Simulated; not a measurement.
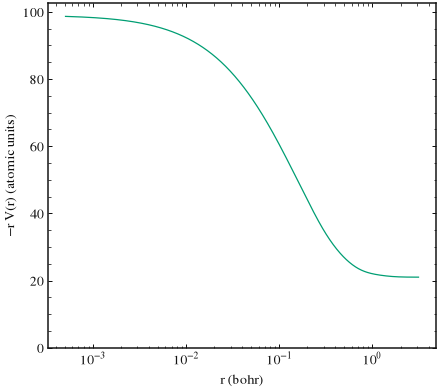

System: Es²¹⁺ (Z = 99, 78 electrons), configuration [Xe] 4f14 5d10. Theory: scalar-relativistic Kohn-Sham, exchange-only LDA, spin-unpolarised, spherical densities, finite nucleus (computed with the in-house radial solver).

The plot shows the screened charge −r V(r) of the Kohn-Sham potential.

> Read the plot.

Close to the nucleus it reaches 98.6, near the nuclear charge 99; inside the finite nucleus, left of the plot, it would fall to zero. It falls through 60, midway between the nuclear and the ionic charge, at r = 0.10 bohr, and stands at 21.00 at the end of the plot (r = 3.1 bohr); the net charge is +21. The exact potential would level off one unit above the net charge.

The run behind this took 9.8 s on one thread (processor not recorded).
